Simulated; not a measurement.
## Electronic structure of CH₃F₂OSi (SMILES [CH2][Si](O)(F)F) (doublet) in real space

Input file:

```
crystal:
  periodic: [false, false, false]
  atoms:
    - {symbol: C, position_ang: [-0.872815, 1.066293, -0.156133]}
    - {symbol: Si, position_ang: [0.339483, -0.281497, -0.223942]}
    - {symbol: O, position_ang: [0.397029, -1.002466, 1.224180]}
    - {symbol: F, position_ang: [-0.020873, -1.334572, -1.357220]}
    - {symbol: F, position_ang: [1.777652, 0.248085, -0.641365]}
    - {symbol: H, position_ang: [-1.431557, 1.289516, 0.745401]}
    - {symbol: H, position_ang: [-1.085864, 1.700278, -1.009611]}
    - {symbol: H, position_ang: [0.989147, -1.742738, 1.362889]}
basis:
  gaussian: {orbitals: def2-TZVPP}
magnetization: {spin_polarized: true, initial_magnetization: 1}
hamiltonian: {xc: pbe0, dispersion: d4}
output: {orbitals: {seedname: orbitals}}
```

Launched as:

```sh
dft run in.yaml --threads 4 --pin off --events-out ev --progress --plain --max-ram 10444MiB
```

Geometry: PBE0-D4/def2-TZVP.

All numbers below come from UKS PBE0-D4/def2-TZVPP.

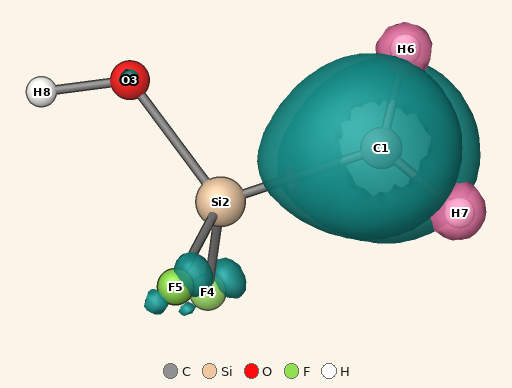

Figure 1. Isosurfaces of the spin density (α minus β) at +0.03 (teal) and −0.03 e/Å³ (pink), seen across its widest extent.

> Where is the unpaired spin?

The unpaired spin (1 electron) lies mostly on C1 (about 0.8) and Si2 (about 0.1), in electrons by Hirshfeld's partition.

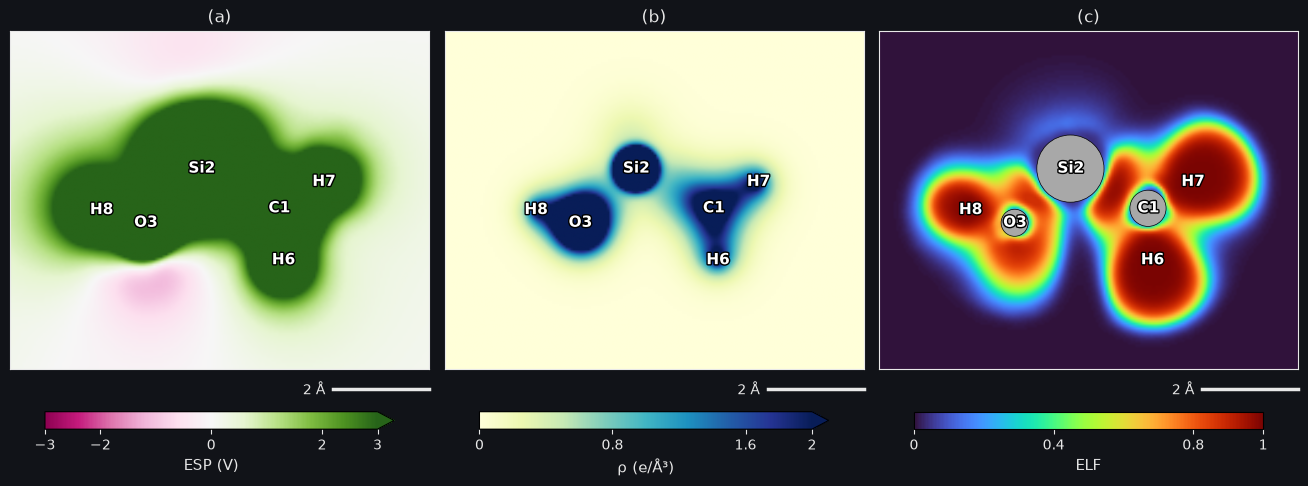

Figure 2. (a) electrostatic potential; (b) electron density; (c) ELF on the plane of atoms Si2, O3 and H8. Grey discs cover the atomic cores in the ELF map.

> Read the bonding off the picture.

- The plane passes through C, Si, O and H nuclei.
- Si–O (1.62 Å): ρ is about 1.3 e/Å³ halfway; the ELF peaks at about 0.90 between the atoms (a short, strongly polar bond).
- C–Si (1.81 Å): the density is about 1.1 e/Å³ at the midpoint; the ELF peaks at about 0.95 between the atoms, as expected for a covalent bond.
- O–H (0.96 Å): ρ is about 3.8 e/Å³ halfway; the ELF climbs to about 1 towards the hydrogen, as it does in any bond to H: a covalent bond by its length.
- C–H (1.08 Å): ρ is about 2 e/Å³ halfway; the ELF climbs to about 1 towards the hydrogen; an ordinary covalent bond to hydrogen.
- The ELF also peaks beside O3, away from the bonds: non-bonding electrons, paired or unpaired.
- In this plane, outside the dense part of the molecule, the potential is most negative (−1.1 V) near O3.

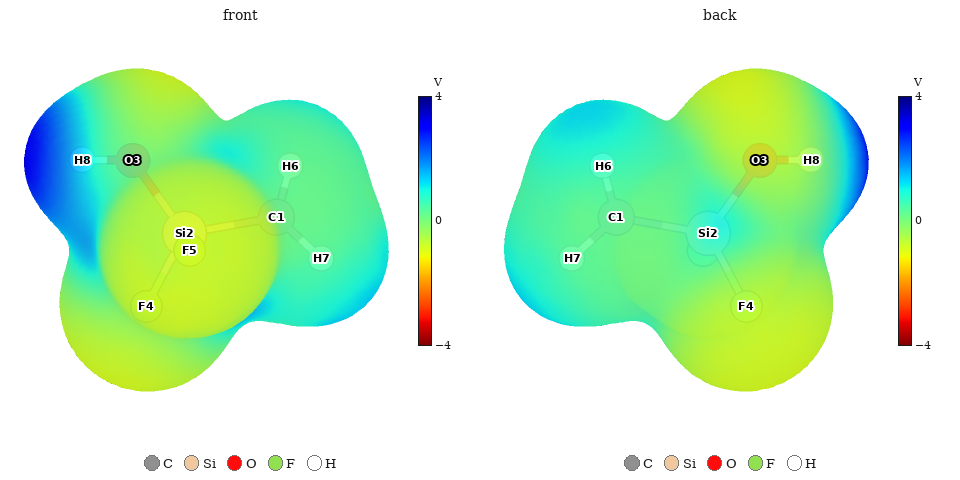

Figure 3. The molecular electrostatic potential painted on the density surface at 0.002 e/bohr³, seen from the front and from behind; red is negative and blue positive.

> Where is the surface potential most negative and most positive?

The most negative region (about −0.9 V, or −21 kcal/mol for a unit charge) lies over O3, F4 and F5, the most positive (about +3.0 V, or +69 kcal/mol for a unit charge) over H8.

Time and hardware: the PBE0-D4/def2-TZVPP single point behind this (8 atoms in its input) took 3.2 s on 4 threads of Arm Neoverse V2. The host was shared, and the program was a development build.
